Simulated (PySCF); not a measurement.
C7H10Si: geometry relaxation

System: C7H10Si, SMILES C1=C[C@@H]2C[C@@H]2C=C[SiH2]1.
Method: PBE0-D3(BJ)/def2-SVP geometry optimisation from the GFN2-xTB point and Hessian, gas phase (PySCF 2.14.0).

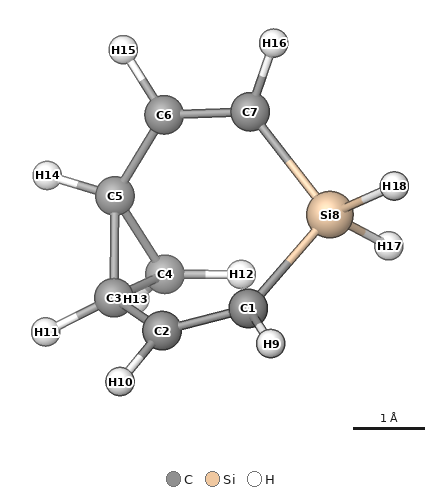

Figure 1. The input geometry (ball-and-stick view, seen at a tilt; atoms are numbered from 1 in the order of the input).

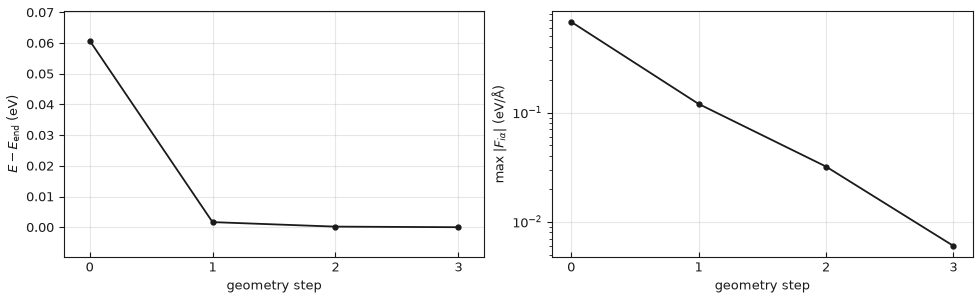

Figure 2. Progress of the relaxation, step by step (steps are counted from 0).

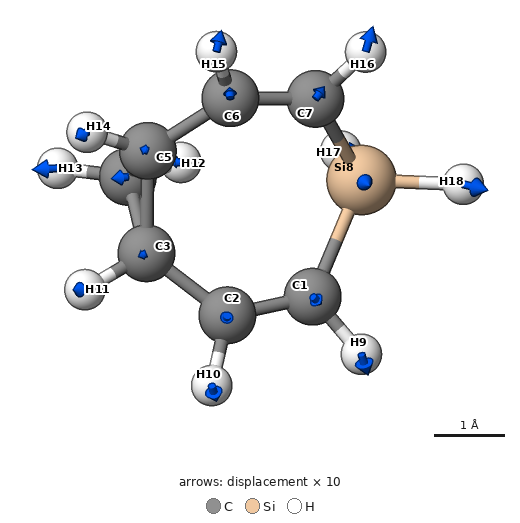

Figure 3. The starting structure with the displacements as blue arrows, magnified 10 times (ball-and-stick view, seen at a tilt). The two geometries are laid on each other by the best rigid fit. After 3 geometry steps the energy has fallen by 0.061 eV. Largest force component: 0.68 eV/Å at the start, 0.006 eV/Å at the end. H18 moves most after the best rigid fit: 0.047 Å. By element the largest moves are H 0.047 Å, Si 0.031 Å, C 0.027 Å. Among the contacts that change: Si8–H17 1.474 → 1.502 Å, C4–H12 1.077 → 1.094 Å, C1–H9 1.083 → 1.097 Å, C1–C2 1.333 → 1.345 Å. Among the angles that change: C1–Si8–C7 104.5° → 106.8°. (Atoms are counted from 1 in the order of the input.)

The input that produced these results follows, with the program's output.

## Input file
```
{"job": {"xc": "PBE0", "basis": "def2-SVP", "kind": "refine"}, "charge": 0, "multiplicity": 1}
C      0.728311    -1.694403     0.294913
C     -0.552529    -1.531583     0.624870
C     -1.460913    -0.436327     0.265658
C     -1.382328     0.312583    -1.031044
C     -1.104806     1.057729     0.240337
C      0.202829     1.636046     0.571317
C      1.416656     1.192148     0.246388
Si     1.853476    -0.451136    -0.546996
H      1.199694    -2.606421     0.640981
H     -1.042673    -2.305314     1.209899
H     -2.468696    -0.614222     0.628188
H     -0.545584     0.102279    -1.675185
H     -2.303605     0.523422    -1.554275
H     -1.921296     1.682516     0.589275
H      0.119724     2.566065     1.127559
H      2.251816     1.803158     0.567255
H      1.758028    -0.453807    -2.018172
H      3.243136    -0.776417    -0.192621
```

The first line tells a small driver script what to run in PySCF; the rest is the geometry in Å.

Launched with:
```bash
OMP_NUM_THREADS=1 python <driver script> task.json out
```

## The program's output
```
step      E/eV     max force
  0    -15278.22940   0.9362
  1    -15278.28857   0.1516
  2    -15278.29004   0.0345
  3    -15278.29023   0.0075
```

## Trajectory as extended XYZ (Å, eV, eV/Å), 4 frames, from step=0 to step=3
```
18
Properties=species:S:1:pos:R:3:forces:R:3 step=0 energy=-15278.22940
C     0.7283   -1.6944    0.2949    0.6540   0.1610  -0.4100
C    -0.5525   -1.5316    0.6249   -0.2900   0.1980  -0.0530
C    -1.4609   -0.4363    0.2657   -0.0910   0.0980  -0.1960
C    -1.3823    0.3126   -1.0310   -0.1770   0.0550   0.6780
C    -1.1048    1.0577    0.2403   -0.1250  -0.0520  -0.1940
C     0.2028    1.6360    0.5713   -0.3460  -0.0480  -0.0490
C     1.4167    1.1921    0.2464    0.5100  -0.4520  -0.4000
Si    1.8535   -0.4511   -0.5470   -0.6570   0.1660   0.6460
H     1.1997   -2.6064    0.6410    0.1980  -0.4310   0.1810
H    -1.0427   -2.3053    1.2099   -0.0870  -0.2990   0.2420
H    -2.4687   -0.6142    0.6282   -0.2950   0.0380   0.0650
H    -0.5456    0.1023   -1.6752    0.5060  -0.1270  -0.3500
H    -2.3036    0.5234   -1.5543   -0.3930   0.0890  -0.2130
H    -1.9213    1.6825    0.5893   -0.2780   0.1010   0.0630
H     0.1197    2.5661    1.1276    0.0570   0.3120   0.2320
H     2.2518    1.8032    0.5673    0.3710   0.3020   0.1680
H     1.7580   -0.4538   -2.0182   -0.0110  -0.0040  -0.4810
H     3.2431   -0.7764   -0.1926    0.4530  -0.1070   0.0720
18
Properties=species:S:1:pos:R:3:forces:R:3 step=1 energy=-15278.28857
C     0.7370   -1.7220    0.2814    0.0000   0.0450   0.0540
C    -0.5565   -1.5478    0.6084    0.0080  -0.0720   0.0330
C    -1.4717   -0.4387    0.2676   -0.0560   0.0010   0.0280
C    -1.4064    0.3183   -1.0214    0.0240  -0.0070  -0.1150
C    -1.1130    1.0645    0.2419   -0.0510   0.0240   0.0270
C     0.2068    1.6514    0.5544    0.0410   0.0620   0.0310
C     1.4372    1.2125    0.2321   -0.0190  -0.0390   0.0570
Si    1.8567   -0.4513   -0.5086    0.0900  -0.0220  -0.1200
H     1.1975   -2.6569    0.6271   -0.0050   0.0430  -0.0240
H    -1.0440   -2.3405    1.1927    0.0110   0.0250  -0.0280
H    -2.4851   -0.6038    0.6457    0.0230   0.0050  -0.0070
H    -0.5575    0.1044   -1.6811   -0.0490   0.0120   0.0420
H    -2.3397    0.5321   -1.5502    0.0220  -0.0050   0.0210
H    -1.9399    1.6813    0.6066    0.0180  -0.0150  -0.0060
H     0.1340    2.5969    1.1093   -0.0020  -0.0280  -0.0270
H     2.2728    1.8493    0.5514   -0.0240  -0.0370  -0.0230
H     1.7886   -0.4599   -2.0125    0.0040  -0.0010   0.0520
H     3.2744   -0.7837   -0.1563   -0.0370   0.0090   0.0060
18
Properties=species:S:1:pos:R:3:forces:R:3 step=2 energy=-15278.29004
C     0.7403   -1.7092    0.2878   -0.0080  -0.0320  -0.0100
C    -0.5550   -1.5416    0.6116    0.0040   0.0010   0.0070
C    -1.4760   -0.4380    0.2642    0.0070  -0.0140   0.0000
C    -1.4079    0.3187   -1.0259    0.0060  -0.0020  -0.0180
C    -1.1171    1.0656    0.2386    0.0120   0.0090   0.0000
C     0.2054    1.6453    0.5578    0.0020  -0.0030   0.0080
C     1.4345    1.1999    0.2390    0.0070   0.0310  -0.0110
Si    1.8603   -0.4523   -0.5220    0.0030  -0.0010   0.0160
H     1.2055   -2.6384    0.6400   -0.0060   0.0080  -0.0030
H    -1.0378   -2.3318    1.2014    0.0030   0.0050  -0.0030
H    -2.4890   -0.6050    0.6402    0.0000   0.0000   0.0000
H    -0.5587    0.1048   -1.6827   -0.0140   0.0030   0.0070
H    -2.3408    0.5323   -1.5541    0.0090  -0.0020   0.0050
H    -1.9428    1.6840    0.6012    0.0000   0.0010   0.0000
H     0.1356    2.5867    1.1183    0.0010  -0.0060  -0.0030
H     2.2717    1.8299    0.5651   -0.0090  -0.0050  -0.0030
H     1.7865   -0.4601   -2.0224   -0.0040   0.0020   0.0090
H     3.2767   -0.7844   -0.1697   -0.0130   0.0030  -0.0030
18
Properties=species:S:1:pos:R:3:forces:R:3 step=3 energy=-15278.29023
C     0.7389   -1.7132    0.2848    0.0010   0.0040   0.0000
C    -0.5556   -1.5445    0.6103    0.0010   0.0050  -0.0030
C    -1.4746   -0.4383    0.2661    0.0020   0.0010  -0.0010
C    -1.4080    0.3187   -1.0241   -0.0030   0.0010   0.0060
C    -1.1157    1.0654    0.2405    0.0010  -0.0020  -0.0010
C     0.2062    1.6481    0.5564   -0.0020  -0.0040  -0.0030
C     1.4351    1.2040    0.2359   -0.0010  -0.0040   0.0010
Si    1.8604   -0.4522   -0.5172   -0.0060   0.0020   0.0040
H     1.2029   -2.6444    0.6322    0.0010  -0.0030   0.0010
H    -1.0401   -2.3363    1.1958   -0.0010  -0.0020   0.0010
H    -2.4874   -0.6045    0.6432   -0.0010   0.0000   0.0000
H    -0.5602    0.1051   -1.6819    0.0020   0.0000  -0.0020
H    -2.3414    0.5325   -1.5508   -0.0010   0.0000  -0.0020
H    -1.9415    1.6829    0.6041   -0.0010   0.0010   0.0000
H     0.1355    2.5916    1.1125    0.0000   0.0030   0.0010
H     2.2720    1.8361    0.5570    0.0020   0.0020   0.0010
H     1.7900   -0.4606   -2.0173    0.0040  -0.0010  -0.0020
H     3.2745   -0.7838   -0.1591    0.0020  -0.0010  -0.0020
```

## Key numbers

```csv
quantity,value
outcome,converged
total energy,−561.466814 hartree
hardware,"1 CPU thread, shared host"
wall time,76 s
peak memory,0.66 GiB
```

Hardware used: one thread of Arm Neoverse V1. The machine was shared with other jobs.
